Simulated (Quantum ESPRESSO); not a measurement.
**SnI2 (invented, fluorite type): deformation potentials from strained cells**

What does a small strain do to the gap and valleys of SnI2 (invented, fluorite type)? The cell was relaxed beforehand at this level; its volume lies 5.0 % over that of the starting entry.

Method: DFT PBEsol, scalar-relativistic, plane waves, PseudoDojo norm-conserving pseudopotentials, in Quantum ESPRESSO 7.5.

**1. The starting structure**

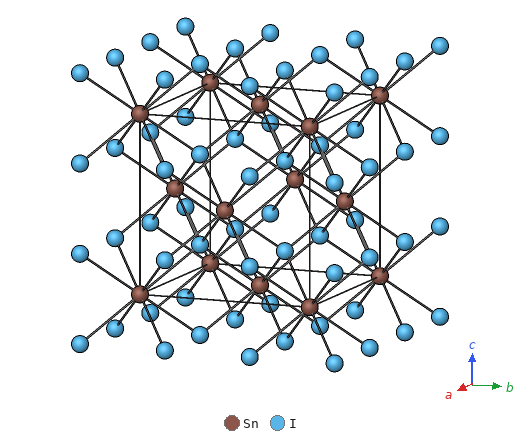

The cell as given, slightly off an axis (tin brown, iodine blue). This picture shows the conventional cell, with its axes. Some periodic images of atoms are drawn too.

**2. Ground state**

The self-consistent density of the unstrained cell, on which its band runs build.

The input, scf.in:

```
&CONTROL
  calculation = 'scf'
  prefix      = 'x'
  outdir      = './tmp'
  pseudo_dir  = './pseudo'
  tprnfor     = .true.
  tstress     = .true.
/
&SYSTEM
  ibrav       = 0
  nat         = 3
  ntyp        = 2
  ecutwfc     = 72.0
  occupations = 'fixed'
  nbnd        = 16
/
&ELECTRONS
  conv_thr         = 1.0d-12
  mixing_beta      = 0.7
  electron_maxstep = 100
/
ATOMIC_SPECIES
 Sn    118.7100  Sn.upf
 I     126.9045  I.upf
CELL_PARAMETERS angstrom
     0.000000000    3.845065202    3.845065202
     3.845065202    0.000000000    3.845065202
     3.845065202    3.845065202    0.000000000
ATOMIC_POSITIONS crystal
 Sn     0.000000000   0.000000000   0.000000000
 I      0.250000000   0.250000000   0.250000000
 I      0.750000000   0.750000000   0.750000000
K_POINTS automatic
 6 6 6 0 0 0
```

Command:

```sh
OMP_NUM_THREADS=1 mpirun -n 4 pw.x -nk 4 -in scf.in > scf.out
```

Output:

```text
Program PWSCF v.7.5

     This program is part of the open-source Quantum ESPRESSO suite
     for quantum simulation of materials; please cite
         "P. Giannozzi et al., J. Phys.:Condens. Matter 21 395502 (2009);
         "P. Giannozzi et al., J. Phys.:Condens. Matter 29 465901 (2017);
         "P. Giannozzi et al., J. Chem. Phys. 152 154105 (2020);
     in publications or presentations arising from this work. More details at

     Message from routine setup:
[...]
Total force =     0.000000     Total SCF correction =     0.000000

     Computing stress (Cartesian axis) and pressure

          total   stress  (Ry/bohr**3)                   (kbar)     P=        0.26
   0.00000175  -0.00000000  -0.00000000            0.26       -0.00       -0.00
  -0.00000000   0.00000175  -0.00000000           -0.00        0.26       -0.00
  -0.00000000  -0.00000000   0.00000175           -0.00       -0.00        0.26

     Writing all to output data dir ./tmp/x.save/ :
     XML data file, charge density, pseudopotentials, collected wavefunctions

   JOB DONE.
[key lines of the parts left out:]
!    total energy              =    -209.14837224 Ry
convergence has been achieved in  13 iterations
```

The job ended after 18 s (4 MPI ranks of Arm Neoverse V1, shared host; peak memory 0.12 GiB).

Numbers from this step:

```
free energy                  : -2845.6086 eV
energy per atom              : -948.5362 eV
volume per atom              : 37.90 Å³
pressure                     : 0.02600 GPa
gap on the ground-state mesh : 1.348 eV
```

At this level the gap is 1.35 eV on the k-mesh of the self-consistent run, which can miss the band edges.

**3. Effective masses**

The curvature is taken from levels at small steps around each extremum, in 13 directions and at two step lengths.

The input, bands.in:

```
&CONTROL
  verbosity = 'high'
  calculation = 'bands'
  prefix      = 'x'
  outdir      = './tmp'
  pseudo_dir  = './pseudo'
/
&SYSTEM
  nbnd = 23
  ibrav       = 0
  nat         = 3
  ntyp        = 2
  ecutwfc     = 72.0
  occupations = 'fixed'
/
&ELECTRONS
  diago_full_acc = .true.
  diago_thr_init = 1.0d-9
  conv_thr         = 1.0d-12
  mixing_beta      = 0.7
  electron_maxstep = 100
/
ATOMIC_SPECIES
 Sn    118.7100  Sn.upf
 I     126.9045  I.upf
CELL_PARAMETERS angstrom
     0.000000000    3.845065202    3.845065202
     3.845065202    0.000000000    3.845065202
     3.845065202    3.845065202    0.000000000
ATOMIC_POSITIONS crystal
 Sn     0.000000000   0.000000000   0.000000000
 I      0.250000000   0.250000000   0.250000000
 I      0.750000000   0.750000000   0.750000000
K_POINTS crystal
 159
   0.000000000  0.223004719  0.223004719 1
   0.000000000  0.247483165  0.247483165 1
   0.024478445  0.223004719  0.247483165 1
   0.024478445  0.247483165  0.223004719 1
   0.017308875  0.240313594  0.257622469 1
  -0.017308875  0.240313594  0.223004719 1
   0.017308875  0.257622469  0.240313594 1
  -0.017308875  0.223004719  0.240313594 1
      [... 151 more points cut here ...]
```

Command:

```sh
OMP_NUM_THREADS=1 mpirun -n 4 pw.x -nk 4 -in bands.in > bands.out
```

Output:

```text
[banner, memory and clock lines left out]
Program PWSCF v.7.5

     Atomic positions and unit cell read from directory:
     ./tmp/x.save/

     Message from routine setup:
     using ibrav=0 with symmetry is DISCOURAGED, use correct ibrav instead

     G-vector sticks info

     bravais-lattice index     =            0
     lattice parameter (alat)  =      10.2758  a.u.
     unit-cell volume          =     767.2515 (a.u.)^3
     number of atoms/cell      =            3
     number of atomic types    =            2
     number of electrons       =        28.00
[...]
k = 0.3154 0.0346-0.0000 (  7909 PWs)   bands (ev):

[...]
7.3828  10.6226  11.3019  11.9064  13.5397  13.5745  14.3025

          k = 0.3154-0.0000 0.0346 (  7909 PWs)   bands (ev):

[...]
7.3828  10.6226  11.3019  11.9064  13.5397  13.5745  14.3025

     [... levels at further points cut ...]
          k =-0.3136-0.3935 0.3136 (  7913 PWs)   bands (ev):

   -16.3959 -16.3957 -16.3957 -16.3937 -16.3937  -7.2154  -7.1170  -1.5985
     2.0123   2.0425   2.1948   2.9498   3.0041   4.5321   7.7214   7.7507
     8.4466  10.8197  11.6317  11.8682  13.6853  13.9594  14.4340

     XML data file, pseudopotentials, collected wavefunctions
```

The job ended after 86 s (4 MPI ranks; peak memory 0.08 GiB; 5.7 min of CPU time).

This step gave:

* gap: 1.306 eV
* least direct gap at the extrema: 1.706 eV

Principal masses from central differences at 0.008 and 0.03 1/Å; none where several bands meet, where no mass tensor could be fitted or where the gap at the point is too small for a parabola; 0.04 and 0.08 1/Å away from Γ, extrapolated to zero step, since the plane-wave count jumps with k. Band extrema:

| band | point | k1 | k2 | k3 | valleys in the zone | degeneracy | E - E_VBM (eV) | direct gap there (eV) | m1 (m_e) | m2 (m_e) | m3 (m_e) | DOS mass of one valley (m_e) | conductivity mass (m_e) | non-parabolicity (1/eV) |
| --- | --- | --- | --- | --- | --- | --- | --- | --- | --- | --- | --- | --- | --- | --- |
| conduction | Γ-X 0.45 | 0 | 0.223 | 0.223 | 6 | 1 | 1.306 | 2.243 | 0.253 | 0.253 | 0.758 | 0.365 | 0.325 | - |
| valence | X | 0 | 0.5 | 0.5 | 3 | 1 | 0 | 1.706 | 0.269 | 2.49 | 2.49 | 1.19 | 0.665 | - |
| valence | L | 0 | 0 | 0.5 | 4 | 1 | -0.2293 | 3.161 | 0.569 | 0.569 | 2.37 | 0.916 | 0.762 | - |

The refined gap is 1.306 eV, 43 meV under the value on the ground-state mesh, which misses an extremum. Spin–orbit coupling is left out, and with these heavy atoms it can move the edges and change the masses.

**4. Ground state of the strained cell: uniform, +1 %**

Uniform scaling of the cell gives the volume potentials and the stiffness against it.

The cell differs from the one that the last finished run ended in (a 5.438 → 5.492 Å, b 5.438 → 5.492 Å, c 5.438 → 5.492 Å).

Edit scf.in of step 2 so:

```diff
@@ -17,3 +17,3 @@
 &ELECTRONS
-  conv_thr         = 1.0d-12
+  conv_thr         = 1.0d-10
   mixing_beta      = 0.7
@@ -25,5 +25,5 @@
 CELL_PARAMETERS angstrom
-     0.000000000    3.845065202    3.845065202
-     3.845065202    0.000000000    3.845065202
-     3.845065202    3.845065202    0.000000000
+     0.000000000    3.883515854    3.883515854
+     3.883515854    0.000000000    3.883515854
+     3.883515854    3.883515854    0.000000000
 ATOMIC_POSITIONS crystal
@@ -33,2 +33,2 @@
 K_POINTS automatic
- 6 6 6 0 0 0
+ 4 4 4 0 0 0
```

Command:

```sh
OMP_NUM_THREADS=1 mpirun -n 4 pw.x -nk 4 -in scf.in > scf.out
```

Output:

```text
[banner, memory and clock lines left out]
Program PWSCF v.7.5

     Message from routine setup:
     using ibrav=0 with symmetry is DISCOURAGED, use correct ibrav instead

     G-vector sticks info

     bravais-lattice index     =            0
     lattice parameter (alat)  =      10.3786  a.u.
     unit-cell volume          =     790.4999 (a.u.)^3
     number of atoms/cell      =            3
     number of atomic types    =            2
     number of electrons       =        28.00
[...]
atom    3 type  2   force =     0.00000000    0.00000000    0.00000000

     Total force =     0.000000     Total SCF correction =     0.000000

     Computing stress (Cartesian axis) and pressure

          total   stress  (Ry/bohr**3)                   (kbar)     P=       -8.17
  -0.00005557   0.00000000   0.00000000           -8.17        0.00        0.00
   0.00000000  -0.00005557  -0.00000000            0.00       -8.17       -0.00
   0.00000000  -0.00000000  -0.00005557            0.00       -0.00       -8.17

     XML data file, charge density, pseudopotentials, collected wavefunctions
[key lines of the parts left out:]
!    total energy              =    -209.14735525 Ry
convergence has been achieved in  10 iterations
```

Elapsed: 7.8 s, on 4 MPI ranks; peak memory 0.22 GiB.

A gap read on the k-mesh alone can miss the band edges.

**5. Strained cell: uniform, +1 %**

The levels at the band extrema in this cell.

The input, bands.in:

```
&CONTROL
  verbosity = 'high'
  calculation = 'bands'
  prefix      = 'x'
  outdir      = './tmp'
  pseudo_dir  = './pseudo'
/
&SYSTEM
  nbnd = 20
  ibrav       = 0
  nat         = 3
  ntyp        = 2
  ecutwfc     = 72.0
  occupations = 'fixed'
/
&ELECTRONS
  diago_full_acc = .true.
  diago_thr_init = 1.0d-9
  conv_thr         = 1.0d-10
  mixing_beta      = 0.7
  electron_maxstep = 100
/
ATOMIC_SPECIES
 Sn    118.7100  Sn.upf
 I     126.9045  I.upf
CELL_PARAMETERS angstrom
     0.000000000    3.883515854    3.883515854
     3.883515854    0.000000000    3.883515854
     3.883515854    3.883515854    0.000000000
ATOMIC_POSITIONS crystal
 Sn     0.000000000   0.000000000   0.000000000
 I      0.250000000   0.250000000   0.250000000
 I      0.750000000   0.750000000   0.750000000
K_POINTS crystal
 6
   0.000000000  0.223004719  0.223004719 1
   0.223004719  0.000000000  0.223004719 1
   0.223004719  0.223004719  0.000000000 1
   0.000000000  0.500000000  0.500000000 1
   0.500000000  0.000000000  0.500000000 1
   0.500000000  0.500000000  0.000000000 1
```

Command:

```sh
OMP_NUM_THREADS=1 mpirun -n 4 pw.x -nk 4 -in bands.in > bands.out
```

Output:

```text
[banner, memory and clock lines left out]
Program PWSCF v.7.5

     Atomic positions and unit cell read from directory:
     ./tmp/x.save/

     Message from routine setup:
     using ibrav=0 with symmetry is DISCOURAGED, use correct ibrav instead

     G-vector sticks info

     bravais-lattice index     =            0
     lattice parameter (alat)  =      10.3786  a.u.
     unit-cell volume          =     790.4999 (a.u.)^3
     number of atoms/cell      =            3
     number of atomic types    =            2
     number of electrons       =        28.00
[...]
7.0093  10.3274  10.9352  11.5532

          k = 0.0000-0.0000 0.3154 (  8144 PWs)   bands (ev):

[...]
7.0093  10.3274  10.9352  11.5532

          k = 0.7071 0.0000 0.0000 (  8144 PWs)   bands (ev):

[...]
8.1247   9.9886  11.3525  11.6414

     [... levels at further points cut ...]
          k = 0.0000 0.0000 0.7071 (  8144 PWs)   bands (ev):

   -16.7730 -16.7728 -16.7724 -16.7695 -16.7695  -7.5559  -7.1067  -2.4416
     0.8374   0.8374   2.8102   4.0854   4.0854   4.4527   6.1189   8.1247
     8.1247   9.9886  11.3525  11.6414

     XML data file, pseudopotentials, collected wavefunctions
```

Wall time 3.9 s (4 MPI ranks); peak memory 0.22 GiB; 15 s of CPU time.

From the highest filled level of the list; bands 1 to 14 are filled. Levels at the listed points:

| k1 | k2 | k3 | band 12 (eV) | band 13 (eV) | band 14 (eV) | band 15 (eV) | band 16 (eV) | band 17 (eV) |
| --- | --- | --- | --- | --- | --- | --- | --- | --- |
| 0 | 0.223 | 0.223 | -1.412 | -0.8884 | -0.8884 | 1.336 | 2.557 | 2.557 |
| 0.223 | 0 | 0.223 | -1.412 | -0.8884 | -0.8884 | 1.336 | 2.557 | 2.557 |
| 0.223 | 0.223 | 0 | -1.412 | -0.8884 | -0.8884 | 1.336 | 2.557 | 2.557 |
| 0 | 0.5 | 0.5 | -0.3673 | -0.3673 | 0 | 1.666 | 3.672 | 3.672 |
| 0.5 | 0 | 0.5 | -0.3673 | -0.3673 | 0 | 1.666 | 3.672 | 3.672 |
| 0.5 | 0.5 | 0 | -0.3673 | -0.3673 | 0 | 1.666 | 3.672 | 3.672 |

**6. Ground state of the strained cell: uniform, -1 %**

The same strain reversed: the difference of the two runs gives the linear term.

The cell differs from the one that the last finished run ended in (a 5.492 → 5.383 Å, b 5.492 → 5.383 Å, c 5.492 → 5.383 Å).

Edit scf.in of step 4 so:

```diff
@@ -25,5 +25,5 @@
 CELL_PARAMETERS angstrom
-     0.000000000    3.883515854    3.883515854
-     3.883515854    0.000000000    3.883515854
-     3.883515854    3.883515854    0.000000000
+     0.000000000    3.806614550    3.806614550
+     3.806614550    0.000000000    3.806614550
+     3.806614550    3.806614550    0.000000000
 ATOMIC_POSITIONS crystal
```

Command:

```sh
OMP_NUM_THREADS=1 mpirun -n 4 pw.x -nk 4 -in scf.in > scf.out
```

Output:

```text
[banner, memory and clock lines left out]
Program PWSCF v.7.5

     Message from routine setup:
     using ibrav=0 with symmetry is DISCOURAGED, use correct ibrav instead

     G-vector sticks info

     bravais-lattice index     =            0
     lattice parameter (alat)  =      10.1731  a.u.
     unit-cell volume          =     744.4633 (a.u.)^3
     number of atoms/cell      =            3
     number of atomic types    =            2
     number of electrons       =        28.00
[...]
atom    3 type  2   force =     0.00000000   -0.00000000   -0.00000000

     Total force =     0.000000     Total SCF correction =     0.000000

     Computing stress (Cartesian axis) and pressure

          total   stress  (Ry/bohr**3)                   (kbar)     P=       10.67
   0.00007257   0.00000000   0.00000000           10.67        0.00        0.00
   0.00000000   0.00007257   0.00000000            0.00       10.67        0.00
   0.00000000   0.00000000   0.00007257            0.00        0.00       10.67

     XML data file, charge density, pseudopotentials, collected wavefunctions
[key lines of the parts left out:]
!    total energy              =    -209.14710504 Ry
convergence has been achieved in  10 iterations
```

It took 7.6 s on 4 MPI ranks; peak memory 0.22 GiB.

The run ends at a pressure of 1.07 GPa.

**7. Strained cell: uniform, -1 %**

Edit bands.in of step 5 so:

```diff
@@ -26,5 +26,5 @@
 CELL_PARAMETERS angstrom
-     0.000000000    3.883515854    3.883515854
-     3.883515854    0.000000000    3.883515854
-     3.883515854    3.883515854    0.000000000
+     0.000000000    3.806614550    3.806614550
+     3.806614550    0.000000000    3.806614550
+     3.806614550    3.806614550    0.000000000
 ATOMIC_POSITIONS crystal
```

Command:

```sh
OMP_NUM_THREADS=1 mpirun -n 4 pw.x -nk 4 -in bands.in > bands.out
```

Output:

```text
[banner, memory and clock lines left out]
Program PWSCF v.7.5

     Atomic positions and unit cell read from directory:
     ./tmp/x.save/

     Message from routine setup:
     using ibrav=0 with symmetry is DISCOURAGED, use correct ibrav instead

     G-vector sticks info

     bravais-lattice index     =            0
     lattice parameter (alat)  =      10.1731  a.u.
     unit-cell volume          =     744.4633 (a.u.)^3
     number of atoms/cell      =            3
     number of atomic types    =            2
     number of electrons       =        28.00
[...]
7.7460  10.8957  11.6577  12.3114

          k = 0.0000-0.0000 0.3154 (  7663 PWs)   bands (ev):

[...]
7.7460  10.8957  11.6577  12.3114

          k = 0.7071 0.0000 0.0000 (  7704 PWs)   bands (ev):

[...]
8.9952  10.6681  11.9426  12.4163

     [... levels at further points cut ...]
          k = 0.0000 0.0000 0.7071 (  7704 PWs)   bands (ev):

   -16.0218 -16.0189 -16.0180 -16.0168 -16.0168  -7.0783  -6.5456  -1.9770
     1.2084   1.2084   3.4341   4.7611   4.7611   5.1704   6.9088   8.9952
     8.9952  10.6681  11.9426  12.4163

     XML data file, pseudopotentials, collected wavefunctions
```

The job ended after 3.7 s (4 MPI ranks; peak memory 0.22 GiB; 14 s of CPU time).

From the highest filled level of the list; bands 1 to 14 are filled. Levels at the listed points:

| k1 | k2 | k3 | band 12 (eV) | band 13 (eV) | band 14 (eV) | band 15 (eV) | band 16 (eV) | band 17 (eV) |
| --- | --- | --- | --- | --- | --- | --- | --- | --- |
| 0 | 0.223 | 0.223 | -1.497 | -0.9911 | -0.9911 | 1.262 | 2.576 | 2.576 |
| 0.223 | 0 | 0.223 | -1.497 | -0.9911 | -0.9911 | 1.262 | 2.576 | 2.576 |
| 0.223 | 0.223 | 0 | -1.497 | -0.9911 | -0.9911 | 1.262 | 2.576 | 2.576 |
| 0 | 0.5 | 0.5 | -0.4093 | -0.4093 | 0 | 1.738 | 3.825 | 3.825 |
| 0.5 | 0 | 0.5 | -0.4093 | -0.4093 | 0 | 1.738 | 3.825 | 3.825 |
| 0.5 | 0.5 | 0 | -0.4093 | -0.4093 | 0 | 1.738 | 3.825 | 3.825 |

**8. Ground state of the strained cell: along z, +1 %**

A stretch along z lowers the symmetry: it can split degenerate edges and shift valleys on the z axis against those on x and y.

The cell differs from the one that the last finished run ended in (a 5.383 → 5.465 Å, b 5.383 → 5.465 Å, c 5.383 → 5.438 Å, γ 60.0 → 59.7°).

Edit scf.in of step 6 so:

```diff
@@ -25,5 +25,5 @@
 CELL_PARAMETERS angstrom
-     0.000000000    3.806614550    3.806614550
-     3.806614550    0.000000000    3.806614550
-     3.806614550    3.806614550    0.000000000
+     0.000000000    3.845065202    3.883515854
+     3.845065202    0.000000000    3.883515854
+     3.845065202    3.845065202    0.000000000
 ATOMIC_POSITIONS crystal
```

Command:

```sh
OMP_NUM_THREADS=1 mpirun -n 4 pw.x -nk 4 -in scf.in > scf.out
```

Output:

```text
[banner, memory and clock lines left out]
Program PWSCF v.7.5

     Message from routine setup:
     using ibrav=0 with symmetry is DISCOURAGED, use correct ibrav instead

     G-vector sticks info

     bravais-lattice index     =            0
     lattice parameter (alat)  =      10.3274  a.u.
     unit-cell volume          =     774.9240 (a.u.)^3
     number of atoms/cell      =            3
     number of atomic types    =            2
     number of electrons       =        28.00
[...]
atom    3 type  2   force =     0.00000000    0.00000000    0.00000000

     Total force =     0.000000     Total SCF correction =     0.000000

     Computing stress (Cartesian axis) and pressure

          total   stress  (Ry/bohr**3)                   (kbar)     P=       -2.47
  -0.00000579  -0.00000000   0.00000000           -0.85       -0.00        0.00
  -0.00000000  -0.00000579  -0.00000000           -0.00       -0.85       -0.00
   0.00000000   0.00000000  -0.00003882            0.00        0.00       -5.71

     XML data file, charge density, pseudopotentials, collected wavefunctions
[key lines of the parts left out:]
!    total energy              =    -209.14783256 Ry
convergence has been achieved in  10 iterations
```

Elapsed: 13 s, on 4 MPI ranks; peak memory 0.22 GiB.

The run ends at a pressure of -0.25 GPa.

**9. Strained cell: along z, +1 %**

Edit bands.in of step 7 so:

```diff
@@ -26,5 +26,5 @@
 CELL_PARAMETERS angstrom
-     0.000000000    3.806614550    3.806614550
-     3.806614550    0.000000000    3.806614550
-     3.806614550    3.806614550    0.000000000
+     0.000000000    3.845065202    3.883515854
+     3.845065202    0.000000000    3.883515854
+     3.845065202    3.845065202    0.000000000
 ATOMIC_POSITIONS crystal
```

Command:

```sh
OMP_NUM_THREADS=1 mpirun -n 4 pw.x -nk 4 -in bands.in > bands.out
```

Output:

```text
[banner, memory and clock lines left out]
Program PWSCF v.7.5

     Atomic positions and unit cell read from directory:
     ./tmp/x.save/

     Message from routine setup:
     using ibrav=0 with symmetry is DISCOURAGED, use correct ibrav instead

     G-vector sticks info

     bravais-lattice index     =            0
     lattice parameter (alat)  =      10.3274  a.u.
     unit-cell volume          =     774.9240 (a.u.)^3
     number of atoms/cell      =            3
     number of atomic types    =            2
     number of electrons       =        28.00
[...]
7.2639  10.4981  11.1968  11.8111

          k =-0.0000 0.0000 0.3138 (  7976 PWs)   bands (ev):

[...]
7.2255  10.5410  11.1175  11.7813

          k = 0.7107 0.0000 0.0000 (  8012 PWs)   bands (ev):

[...]
8.4551  10.2124  11.5463  11.9167

     [... levels at further points cut ...]
          k = 0.0000 0.0000 0.7036 (  7992 PWs)   bands (ev):

   -16.5271 -16.5257 -16.5252 -16.5224 -16.5224  -7.4200  -6.9049  -2.2956
     0.9682   0.9682   3.0574   4.3222   4.3222   4.6370   6.3928   8.3863
     8.3863  10.1963  11.5445  11.8477

     XML data file, pseudopotentials, collected wavefunctions
```

It took 3.8 s on 4 MPI ranks; peak memory 0.22 GiB.

From the highest filled level of the list; bands 1 to 14 are filled. Levels at the listed points:

| k1 | k2 | k3 | band 12 (eV) | band 13 (eV) | band 14 (eV) | band 15 (eV) | band 16 (eV) | band 17 (eV) |
| --- | --- | --- | --- | --- | --- | --- | --- | --- |
| 0 | 0.223 | 0.223 | -1.463 | -1.014 | -0.905 | 1.28 | 2.552 | 2.553 |
| 0.223 | 0 | 0.223 | -1.463 | -1.014 | -0.905 | 1.28 | 2.552 | 2.553 |
| 0.223 | 0.223 | 0 | -1.473 | -0.9191 | -0.9191 | 1.305 | 2.515 | 2.515 |
| 0 | 0.5 | 0.5 | -0.4653 | -0.3628 | 0 | 1.655 | 3.674 | 3.744 |
| 0.5 | 0 | 0.5 | -0.4653 | -0.3628 | 0 | 1.655 | 3.674 | 3.744 |
| 0.5 | 0.5 | 0 | -0.3885 | -0.3885 | -0.0736 | 1.682 | 3.676 | 3.676 |

(Continued in part 2 of 2.)

[Launcher and loader lines and one remark on files are left out of these logs.]

[Logs are printed without paths, hosts, clocks, repeated set-up lines and the standing remarks that a program may print on its own settings, such as how far it seeks lower states.]

[Hosts, paths, dates, database ids (printed as entryN), source tags and the programs' standing remarks are cut or masked in the printed files.]
